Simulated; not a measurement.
# Single-point calculation, with input and output: CmCo₂Ge₂

System: CmCo₂Ge₂ (I4/mmm, 5 atoms in the cell).
Method: DFT PBE+U, scalar-relativistic, plane waves, PAW, Ueff = 4 eV on Cm f, spin-polarised.

The structure was built on a prototype by a generator; it need not be a known phase. Figures and captions count atoms from 1; the log counts them from 0 in places.

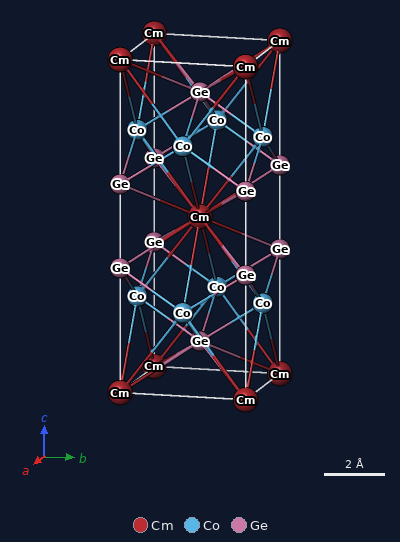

Fig. 1: The structure (ball-and-stick view of the cell 2 times as large as that of the calculation, set on its symmetry axes, seen slightly off an axis).

The input:
```yaml
crystal:
  lattice:
    - [-2.1717249989, 2.1717249989, 5.6873392297]
    - [2.1717249989, -2.1717249989, 5.6873392297]
    - [2.1717249989, 2.1717249989, -5.6873392297]
  atoms:
    - { symbol: Cm, position: [0.0, 0.0, 0.0], spin: 7.0 }
    - { symbol: Co, position: [0.75, 0.25, 0.5], spin: -1.5 }
    - { symbol: Co, position: [0.25, 0.75, 0.5], spin: -1.5 }
    - { symbol: Ge, position: [0.374, 0.374, 0.0] }
    - { symbol: Ge, position: [0.626, 0.626, 0.0] }
basis:
  ecutwfc: 420
  ecutrho_ratio: 4
kpoints:
  mp_grid: { grid: [6, 6, 6] }
hamiltonian:
  xc: pbe
  hubbard: { sites: [{ species: Cm, l: f, u_eff: 4.0 }] }
scf:
  occupations: { method: gaussian, width: 0.05 }
  lower_state_search: "off"
output:
  forces: true
  stress: true
  eigenvalues: true
  populations: true
  hubbard: { sites: [{ species: Cm, l: f }] }
magnetization:
  spin_polarized: true
checkpoint:
  read: start.run
  write: ck
  compress: false
  write_wavefunctions: false
  write_every: 100000
```

Launch command:
```bash
dft run input.yaml --threads 4 --pin off --max-ram 8192MiB --backend cpu --events-out ev --progress --plain --runs-dir out
```

The program's output:
```
basis.fft_grid_basis auto: the FFT boxes are laid along the combinations [[1, 0, 1], [0, 1, 1], [0, 0, 1]] of the cell's own vectors, 4.343, 4.343 and 6.464 Å long. The dense box has 30×30×45 points. Along the cell's own vectors, as sized, it would have 45×45×45, 2.25 times as many. Of the 16 symmetry operations that the crystal satisfies within crystal.symmetry.tolerance (time reversal apart; of a slab, those that keep its plane) the dense box along the cell's own vectors carries 16, and the one as laid loses 12 of those. basis.fft_grid_basis: typed keeps the cell's own vectors: state it where this run's energies or levels are differenced outside the engine with another run's, or held beside a run that keeps those vectors.
Cm: projections on atomic orbitals take those of the free atom [Xe 4f14 5d10] 5f7 6s2 6p6 6d1 7s2, of charge +0.00 (hamiltonian.pseudopotentials.projection_atoms); the dataset's partial waves leave at most 1.5e-4 of an orbital's norm unspanned inside its sphere
Co: projections on atomic orbitals take those of the free atom [Ne] 3s2 3p6 3d7 4s2, of charge +0.00 (hamiltonian.pseudopotentials.projection_atoms); the dataset's partial waves leave at most 1.4e-6 of an orbital's norm unspanned inside its sphere
Ge: projections on atomic orbitals take those of the free atom [Ar] 3d10 4s2 4p2, of charge +0.00 (hamiltonian.pseudopotentials.projection_atoms); the dataset's partial waves leave at most 1.2e-6 of an orbital's norm unspanned inside its sphere
Engine: dft, x86_64-unknown-linux-gnu
Pseudopotentials: kind: paw
Pseudopotential: Cm, paw, valence charge 18, recommended cutoff 420 eV (normal), Cm.paw
Pseudopotential: Co, paw, valence charge 17, recommended cutoff 420 eV (normal), Co.paw
Pseudopotential: Ge, paw, valence charge 14, recommended cutoff 420 eV (normal), Ge.paw
Functional definition: PBE
  parameter kappa = 0.804
  parameter beta = 0.06672455060314922
  exchange = pbe_x(kappa = kappa, mu = beta*pi^2/3)
  correlation = pbe_c(beta = beta)
Crystal: 5 atoms, lattice volume = 107.295 Å³
Basis set: ecut = 420 eV, 2091 PW (Γ), FFT grids on a1+a3, a2+a3, a3, exchange–correlation on 60×60×90 points (8 copies of the dense FFT grid, shifted against one another)
Bands: 54, of which v1, the nominal top of the filled ones, is band 40 counted from 1 (39 counted from 0)
Symmetry: 16 space group operations
Space group: I4/mmm (ITA 139), of the structure as read, at distance tolerance 4.8e-5 Å
Magnetic group: BNS 139.531 (UNI 1191), of the structure as read, at distance tolerance 4.8e-5 Å
k-points: 30 of 216
Non-local potential: Cm, projectors of the file, l = 0: 3, l = 1: 2, l = 2: 2, l = 3: 3
Non-local potential: Co, projectors of the file, l = 0: 3, l = 1: 2, l = 2: 3, l = 3: 1
Non-local potential: Ge, projectors of the file, l = 0: 2, l = 1: 2, l = 2: 3, l = 3: 1
PAW form: soft (Blöchl's): semilocal exchange-correlation on the pseudo side does not see the compensation charge
PAW one-centre angular grid: Cm, 590 points (default); XC on 64 Gauss nodes
PAW one-centre angular grid: Co, 590 points (default); XC on 64 Gauss nodes
PAW one-centre angular grid: Ge, 590 points (default); XC on 64 Gauss nodes
Initial density: read from a saved state, or passed on in memory by an earlier SCF of this step, an earlier step, the calling program or the single point that the run made first
Stability of the state it starts from, as read at its close in the collinear treatment: not read negative (Ritz values of 1 − χ₀K, real part plus size of imaginary part, from 0.12 to 0.13, by its mixing steps under the symmetry group of the SCF that read it); its run was given moments
Starting moments: Σ|m| = 10 μB on 3 of 5 sites; this step starts from the density that it was given
Initial wavefunctions: pseudopotential atomic-orbital guess
Functional: x = pbe(κ = 0.804, μ = 0.2195149727645171), c = pbe(β = 0.06672455060314922)
iter 1 solved again at ethr=2.07e-6 eV; its pass at ethr=3.10e-3 eV (dr2=1.65e-3 eV) is discarded
SCF iter   1: F=—  HF=-35036.835389 eV  |F-HF|=—  |Δ(HF+E_count)|=         —  Δρ=3.32e-3 (↑3.32e-3 ↓2.05e-3)  dr2=1.92e-3  dr2_m=7.00e-3  M=5.049 μB ∫|m|=9.929 μB  β_m=0.30  ethr=2.07e-6  ⟨swp⟩=2.7  Hψ=17080  notcnv=0
preconditioner: auto → Kerker (q_TF=auto, 2.598 Å⁻¹)  [metal: Δε(μ)=0.002 eV  Ē_g=14.542 eV  σ=0.050 eV  W_gap=0.02  n_scr=32 (ndim 8)  ℏωp=28.2 eV  f_vac=0.000  D(μ)=7.34/eV (n_scr^D=78)]
spin=Collinear: Kerker preconditioning applied to the charge; magnetization (m = ρ↑ − ρ↓) channel mixes plain (no charge-response kernel on spin).
SCF iter   2: F=—  HF=-35036.835935 eV  |F-HF|=—  |Δ(HF+E_count)|=   5.46e-4  Δρ=2.43e-3 (↑1.59e-3 ↓2.43e-3)  dr2=6.39e-4  dr2_m=3.86e-3  M=5.045 μB ∫|m|=9.928 μB  β_m=0.56  ethr=2.07e-6  ⟨swp⟩=2.0  Hψ=3773  notcnv=0
SCF iter   3: F=—  HF=-35036.837365 eV  |F-HF|=—  |Δ(HF+E_count)|=   1.43e-3  Δρ=4.25e-3 (↑4.25e-3 ↓7.32e-4)  dr2=1.31e-2  dr2_m=5.88e-3  M=4.998 μB ∫|m|=9.980 μB  β_m=0.16  ethr=7.98e-7  ⟨swp⟩=2.0  Hψ=5801  notcnv=0  recentre
SCF iter   4: F=—  HF=-35036.836631 eV  |F-HF|=—  |Δ(HF+E_count)|=   7.34e-4  Δρ=1.87e-3 (↑1.50e-3 ↓1.87e-3)  dr2=1.49e-4  dr2_m=2.72e-3  M=5.019 μB ∫|m|=9.955 μB  β_m=0.40  ethr=7.98e-7  ⟨swp⟩=2.0  Hψ=5724  notcnv=0
SCF iter   5: F=—  HF=-35036.837738 eV  |F-HF|=—  |Δ(HF+E_count)|=   1.11e-3  Δρ=4.06e-4 (↑2.43e-4 ↓4.06e-4)  dr2=1.37e-4  dr2_m=5.16e-5  M=4.965 μB ∫|m|=10.019 μB  β_m=0.80  ethr=1.86e-7  ⟨swp⟩=2.2  Hψ=5689  notcnv=0
SCF iter   6: F=—  HF=-35036.837826 eV  |F-HF|=—  |Δ(HF+E_count)|=   8.81e-5  Δρ=3.17e-4 (↑3.17e-4 ↓1.17e-4)  dr2=4.19e-5  dr2_m=4.40e-5  M=4.958 μB ∫|m|=10.032 μB  β_m=0.90  ethr=1.71e-7  ⟨swp⟩=2.8  Hψ=5528  notcnv=0
SCF iter   7: F=—  HF=-35036.837870 eV  |F-HF|=—  |Δ(HF+E_count)|=   4.35e-5  Δρ=1.39e-4 (↑1.39e-4 ↓2.69e-5)  dr2=1.15e-5  dr2_m=4.36e-6  M=4.950 μB ∫|m|=10.042 μB  β_m=0.87  ethr=5.24e-8  ⟨swp⟩=2.0  Hψ=5400  notcnv=0
SCF iter   8: F=—  HF=-35036.837878 eV  |F-HF|=—  |Δ(HF+E_count)|=   8.10e-6  Δρ=3.29e-5 (↑3.29e-5 ↓2.94e-5)  dr2=2.06e-6  dr2_m=2.69e-7  M=4.947 μB ∫|m|=10.045 μB  β_m=0.94  ethr=1.44e-8  ⟨swp⟩=2.0  Hψ=5581  notcnv=0
SCF iter   9: F=—  HF=-35036.837879 eV  |F-HF|=—  |Δ(HF+E_count)|=   9.37e-7  Δρ=2.56e-5 (↑2.56e-5 ↓7.07e-6)  dr2=7.41e-7  dr2_m=1.80e-7  M=4.947 μB ∫|m|=10.045 μB  β_m=0.77  ethr=2.57e-9  ⟨swp⟩=2.0  Hψ=5573  notcnv=0
SCF iter  10: F=—  HF=-35036.837879 eV  |F-HF|=—  |Δ(HF+E_count)|=   1.01e-7  Δρ=2.70e-5 (↑2.70e-5 ↓7.53e-6)  dr2=1.27e-6  dr2_m=1.01e-7  M=4.947 μB ∫|m|=10.045 μB  β_m=0.89  ethr=9.26e-10  ⟨swp⟩=2.0  Hψ=4865  notcnv=0
SCF iter  11: F=—  HF=-35036.837879 eV  |F-HF|=—  |Δ(HF+E_count)|=   3.39e-8  Δρ=6.07e-6 (↑6.07e-6 ↓5.32e-6)  dr2=1.18e-7  dr2_m=5.48e-10  M=4.947 μB ∫|m|=10.045 μB  β_m=0.73  ethr=9.26e-10  ⟨swp⟩=1.1  Hψ=3245  notcnv=0
SCF iter  12: F=—  HF=-35036.837879 eV  |F-HF|=—  |Δ(HF+E_count)|=  7.71e-10  Δρ=1.03e-5 (↑1.03e-5 ↓2.67e-6)  dr2=1.53e-7  dr2_m=1.54e-8  M=4.946 μB ∫|m|=10.045 μB  β_m=0.86  ethr=1.25e-10  ⟨swp⟩=3.6  Hψ=8359  notcnv=0
SCF iter  13: F=-35036.837878 eV  HF=-35036.837878 eV  |F-HF|=2.22e-8  |Δ(HF+E_count)|=   4.76e-9  Δρ=4.44e-6 (↑4.44e-6 ↓1.02e-6)  dr2=2.64e-8  dr2_m=3.14e-9  M=4.946 μB ∫|m|=10.045 μB  ethr=1.25e-10  ⟨swp⟩=2.0  Hψ=8968  notcnv=0
SCF 1 converged in 13 iterations: F = -35036.837878 eV  dr2 = 2.64e-8
  greatest PAW one-centre occupation: 1.002 electrons in one spin orbital (limit 2), on the Co atom at site 2 (counted from 0), in its partial waves of l = 1
```

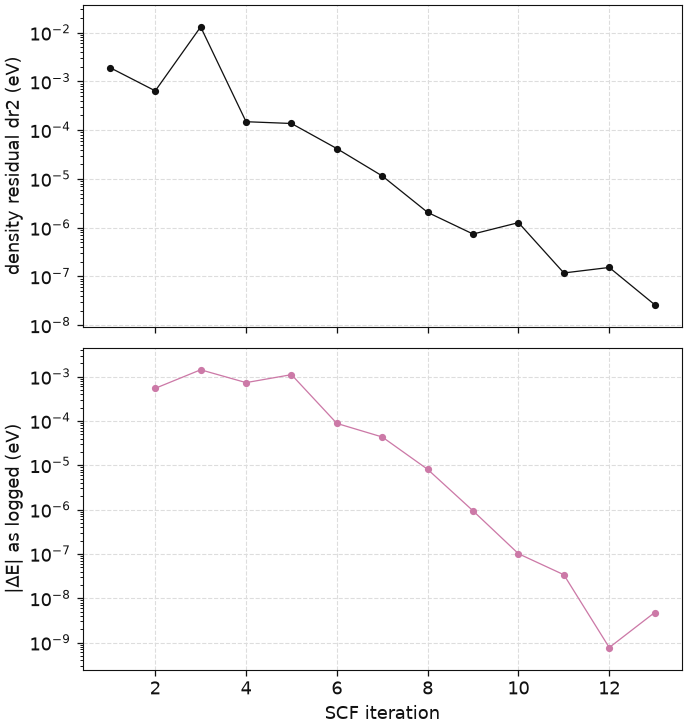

Fig. 2: Convergence of the self-consistent field: density residual dr2 and size of the energy change against the SCF iteration. The residual comes down, with one marked jump up, by a factor of about 20, at step 3.

```
SCF converged after 13 iterations
Magnetization: 4.9464 μB (42.4732 up, 37.5268 down)
Absolute magnetization: 10.0445 μB (∫|ρ↑−ρ↓|, with the PAW one-centre terms)
Spin contamination: 2.2968 ħ² per cell (⟨S²⟩ above its minimum at these occupations)
Per-site moments (μB) at R_I (Å): [(7.071452616172208, 1.3980566678229207), (-1.2475839988096797, 1.0681908121302732), (-1.24758399880968, 1.0681908121302732), (0.009469561249295098, 1.0681908121302732), (0.009469561249295546, 1.0681908121302732)]
Free energy (F): -35036.837878 eV
Harris-Foulkes:  -35036.837878 eV  (|F-HF|=2.22e-8)
Internal energy: -35036.828438 eV  (E = F + TS)
E sigma→0 (E₀):  -35036.833158 eV
Entropy (-TS):   -0.009441 eV (-1.888 meV/atom)
Fermi energy:    11.353869 eV
--- Per-component energies (eV) ---
  E_band       = -987.686306
  E_kinetic    = 1464.077255
  E_local      = -14080.484582  (includes V_loc(G=0)·N_el)
  E_nonlocal   = 2539.337570
  E_hartree    = 5956.413666
  E_xc         = -634.737053
  E_vxc        = -717.782263  (∫ρ·V_xc dr)
  E_hubbard    = 0.114470  (on-site DFT+U / exact-exchange correction)
  E_vhub       = -13.855027  (the Hubbard potential's part of the band-sum identity)
  E_paw        = -20982.607306  (= ΣΔE_a)
  E_vpaw       = -2091.824838  (= ΣTr[D̂ρ^β])
  E_aug_tail   = 0.000743  (compensation charges beyond the density's cutoff)
  E_ewald      = -9298.943200
  E_smearing   = -0.009441  (= −TS)
  E_closure    = -0.000000  (closes the sum)
  Σ components = -35036.837878   (vs F -35036.837878, Δ=0.00e0)
--- Forces (eV/Å), atoms counted from 1 ---
  atom   1  Cm     0.00000000     0.00000000    -0.00000000
  atom   2  Co     0.00000000    -0.00000000     0.00000000
  atom   3  Co    -0.00000000     0.00000000     0.00000000
  atom   4  Ge    -0.00000000    -0.00000000    -1.15528666
  atom   5  Ge     0.00000000     0.00000000     1.15528666
  max |Σ_I F_I| component: 1.73e-18 eV/Å
--- Stress (GPa, compression-positive) ---
      -16.323484       0.000000       0.000000
        0.000000     -16.323484       0.000000
        0.000000       0.000000     -19.277422
  P = ⅓ Tr σ = -17.3081 GPa (-173.081 kbar)
--- Band table (eV; the first three rows and the last of 60) ---
  k-point 0 ↑: bands = ["-82.3314", "-82.3296", "-45.6997", "-45.6969", "-45.6355", "-45.6355", "-45.6207", "-45.6207", "-41.4260", "-12.7778", "-12.7524", "-12.7524", "-12.7286", "-12.7286", "-12.7142", "-12.7004", "-12.6991", "-12.6952", "-12.6907", "-11.1867", "-11.1867", "-11.1586", "1.3773", "4.1113", "5.3942", "5.3942", "5.4036", "5.4523", "5.4673", "5.4673", "5.5811", "6.9165", "9.6037", "9.6037", "9.7543", "10.0758", "10.0758", "10.4143", "10.8881", "10.9483", "11.0708", "11.3100", "11.3100", "11.3839", "12.1479", "12.8973", "13.4594", "13.4594", "13.8707", "14.8976", "15.2067", "15.4664", "15.8673", "15.8673"]
  k-point 1 ↑: bands = ["-82.3311", "-82.3298", "-45.6993", "-45.6973", "-45.6359", "-45.6315", "-45.6248", "-45.6204", "-41.4256", "-12.7777", "-12.7529", "-12.7517", "-12.7290", "-12.7283", "-12.7131", "-12.6999", "-12.6980", "-12.6971", "-12.6914", "-11.2072", "-11.2040", "-11.1544", "1.7414", "4.0965", "5.3844", "5.4058", "5.4175", "5.4350", "5.4490", "5.4597", "5.5483", "7.3128", "8.5856", "9.1051", "9.4104", "9.8705", "10.3554", "10.4972", "11.0097", "11.0705", "11.1616", "11.1725", "11.2847", "11.2913", "11.9342", "12.2046", "13.5123", "14.0203", "14.1557", "14.7650", "15.5708", "16.2519", "16.3390", "16.9937"]
  k-point 2 ↑: bands = ["-82.3307", "-82.3302", "-45.6986", "-45.6980", "-45.6367", "-45.6329", "-45.6234", "-45.6197", "-41.4247", "-12.7774", "-12.7542", "-12.7539", "-12.7298", "-12.7274", "-12.7115", "-12.6984", "-12.6972", "-12.6960", "-12.6940", "-11.2425", "-11.2388", "-11.1444", "2.4339", "4.0712", "5.4086", "5.4170", "5.4284", "5.4485", "5.4499", "5.4537", "5.5763", "7.1779", "7.9291", "8.8018", "9.2914", "9.8698", "10.3081", "10.3566", "10.7118", "10.8107", "10.9743", "11.0848", "11.3078", "11.3950", "12.0069", "12.2161", "13.6919", "13.7387", "14.1089", "14.8819", "15.1249", "15.3952", "15.5854", "18.7388"]
  k-point 29 ↓: bands = ["-83.7636", "-83.7619", "-47.0854", "-47.0829", "-47.0441", "-47.0441", "-47.0303", "-47.0303", "-37.5427", "-12.7769", "-12.7521", "-12.7521", "-12.7256", "-12.7256", "-12.7099", "-12.7026", "-12.6982", "-12.6918", "-12.6906", "-8.3611", "-8.3611", "-8.3167", "2.2776", "2.7102", "8.0401", "8.8334", "8.8334", "9.0830", "9.1537", "9.5445", "9.5445", "9.6688", "10.4828", "10.5013", "10.8350", "10.8350", "11.5355", "12.1024", "12.2489", "13.2535", "13.2692", "13.3377", "13.3377", "13.4358", "13.6207", "13.6207", "13.6433", "13.6433", "13.7346", "14.9565", "15.6360", "16.6577", "16.6577", "16.8148"]
Occupation matrices written to [file]
--- Löwdin populations: 5 sites ---
  site symbol       q [e]    m [muB]
     0     Cm     17.6509     7.3760
     1     Co     16.4592    -1.2521
     2     Co     16.4592    -1.2521
     3     Ge     14.5232     0.0084
     4     Ge     14.5232     0.0084
  spilling = 0.004803 (of n_electrons = 80.000000)
--- Occupation matrices: 1 shell (run DFT+U table (all-electron-ortho-atomic); ε = 1.47e-4) ---
  Cm0 f_5F: site group D4h (4/mmm)
  Cm0 f_5F up     Tr n = 6.9922  λ = 0.998 0.999 0.999 0.999 0.999 0.999 0.999  [xyz 1.00 B1u(1.00) | 2× x(x2-3y2) 0.41 Eu(1.00) | 4× z3 0.25 Eu(0.50)]
  Cm0 f_5F dn     Tr n = 0.0498  λ = 0.006 0.006 0.006 0.008 0.008 0.008 0.009  [3× z3 0.33 Eu(0.67) | 2× x(x2-3y2) 0.28 Eu(1.00) | z(x2-y2) 1.00 B2u(1.00) | xyz 1.00 B1u(1.00)]
  Tr n, λ and their labels are of the run-group-symmetrised matrices; stabiliser: 16 of 32 elements of G0×{1,Θ} (closed), max defect 2.7e-15 at τ = 3.1e-5
```

File populations.tsv:
```
# site	symbol	l	j	q_up	q_dn
# orbitals = lowdin
# n_electrons = 80.000000
# spilling = 0.004803
# projection_atom_Cm: [Xe 4f14 5d10] 5f7 6s2 6p6 6d1 7s2
# projection_atom_Co: [Ne] 3s2 3p6 3d7 4s2
# projection_atom_Ge: [Ar] 3d10 4s2 4p2
0	Cm	0_6S	-	0.988935	0.991034
0	Cm	0_7S	-	0.307696	0.248029
0	Cm	1_6P	-	2.992769	2.990536
0	Cm	2_6D	-	1.231330	0.856924
0	Cm	3_5F	-	6.992748	0.050919
1	Co	0_3S	-	0.992731	0.992450
1	Co	0_4S	-	0.271261	0.293946
1	Co	1_3P	-	2.997705	2.997662
1	Co	2_3D	-	3.341844	4.571582
2	Co	0_3S	-	0.992731	0.992450
2	Co	0_4S	-	0.271261	0.293946
2	Co	1_3P	-	2.997705	2.997662
2	Co	2_3D	-	3.341844	4.571582
3	Ge	0_4S	-	0.753027	0.768361
3	Ge	1_4P	-	1.513721	1.489983
3	Ge	2_3D	-	4.999064	4.999062
4	Ge	0_4S	-	0.753027	0.768361
4	Ge	1_4P	-	1.513721	1.489983
4	Ge	2_3D	-	4.999064	4.999062
```

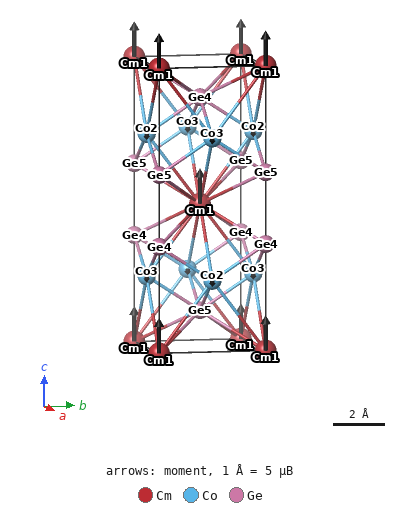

Fig. 3: Magnetic moments of the sites as black arrows (ball-and-stick view of the cell 2 times as large as that of the calculation, set on its symmetry axes, seen slightly off an axis; atoms are numbered from 1 in the order of the input); small moments hardly show. The run is collinear, so the axis drawn is arbitrary. Site moments: Cm1 (7.07 μB); Co2, Co3 (−1.25 μB). They are counted near the atoms and needn't add up to the moment of the cell.

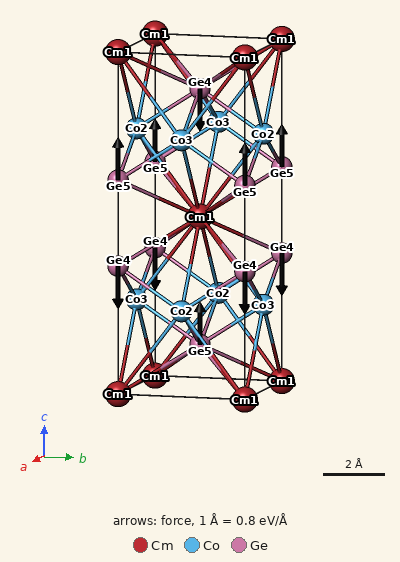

Fig. 4: Forces on the atoms as black arrows (ball-and-stick view of the cell 2 times as large as that of the calculation, set on its symmetry axes, seen slightly off an axis; atoms are numbered from 1 in the order of the input). The largest act on Ge4, Ge5 (1.16 eV/Å). The geometry is not a stationary point of this energy.

Summary:

| quantity | value |
| --- | --- |
| outcome | converged |
| space group (tolerance 0.01 Å) | I4/mmm (139) |
| electrons treated | 80 |
| free energy | −35036.8379 eV |
| Fermi energy | 11.354 eV |
| gap on the k-point mesh | none (metallic) |
| net moment of the cell | 4.95 μB |
| integrated absolute moment | 10.04 μB |
| pressure | −17.31 GPa |
| largest force (length of the vector) | 1.155 eV/Å |
| hardware | 4 threads of Intel Xeon (Granite Rapids), 176 GiB of memory available, shared host |
| wall time | 5 s (CPU time 18 s) |
| peak memory | 0.81 GiB |

The electronic state found may not be the lowest one. DFT+U on an f shell has many self-consistent states, and spin–orbit coupling is left out here. The cell is under a tension of 17.3 GPa at this level, so it is not at its equilibrium volume.
